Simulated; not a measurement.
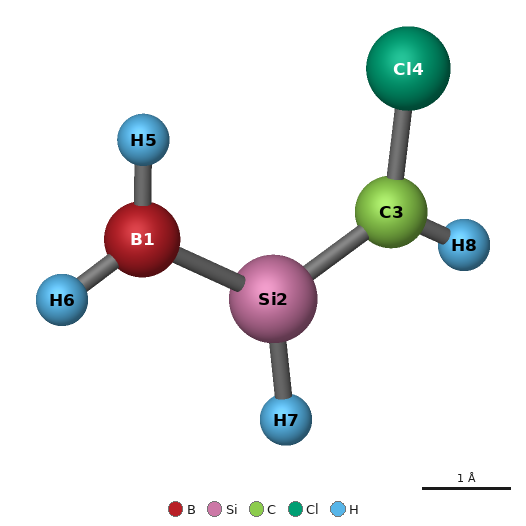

Atoms carry their numbers in the input. The computed structure is the end point of a PBE0-D4/def2-TZVP optimisation. No frequency run is at hand to confirm it as a minimum.

What are the angles Si2–B1–H5, Si2–B1–H6, H5–B1–H6, B1–Si2–C3, B1–Si2–H7, C3–Si2–H7, Si2–C3–Cl4, Si2–C3–H8, Cl4–C3–H8?

```
     angle  degrees
 Si2–B1–H5    118.7
 Si2–B1–H6    121.5
  H5–B1–H6    119.8
 B1–Si2–C3    122.2
 B1–Si2–H7    125.8
 C3–Si2–H7    111.9
Si2–C3–Cl4    125.9
 Si2–C3–H8    122.3
 Cl4–C3–H8    111.8
```

Timing: the PBE0-D4/def2-TZVP run behind this (8 atoms in its input) needed 31 s of wall time on 2 threads of Arm Neoverse V2. The host was shared, and the program was a development build.
